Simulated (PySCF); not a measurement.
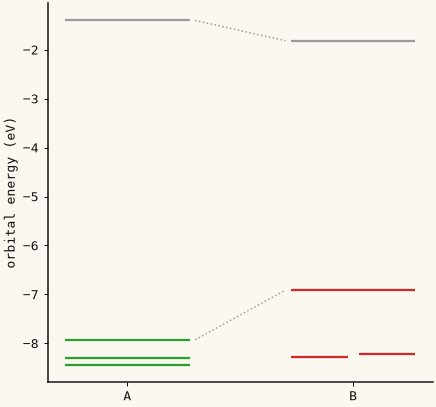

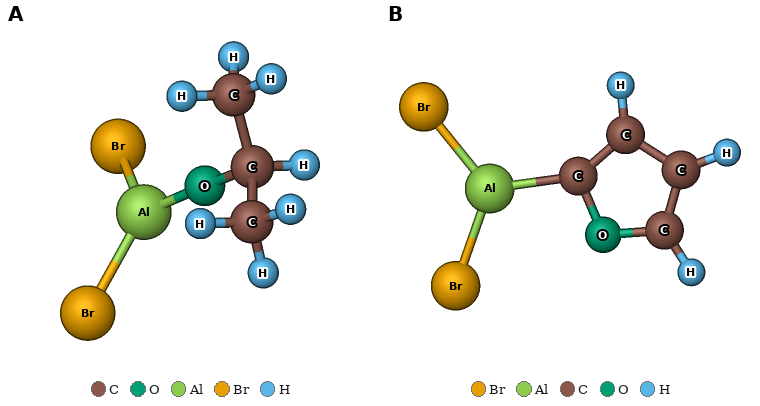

Related molecules: A is C₃H₇AlBr₂O, SMILES CC(C)[O][Al]([Br])[Br], singlet; B is C₄H₃AlBr₂O, SMILES [Br][Al]([Br])[c]1ccco1, singlet. Frontier orbital energies, B3LYP/def2-SVPD, PySCF 2.14.0, at a GFN2-xTB geometry (no frequency check); drawn are at most three filled levels and, in grey, the LUMO with any level within 0.03 eV of it; dotted lines join the HOMOs and the LUMOs.

### What does the change do to the frontier levels?

From A to B the HOMO rises by 1.02 eV and the LUMO falls by 0.42 eV, so the separation goes from 6.53 to 5.10 eV.

Caveats, for all or some of the runs: one conformer of a flexible molecule; spin-orbit coupling is left out, and with Br it can shift these levels and split any degenerate set; the tight-binding geometry is rougher than a DFT one and adds to the error.

Cost: of two timed runs behind this (TDDFT B3LYP/def2-SVPD; inputs of 11 to 14 atoms), the shorter took 59 s of wall time and the longer 71 s, on one thread of Arm Neoverse V2. The hosts were shared, so the times are rough.
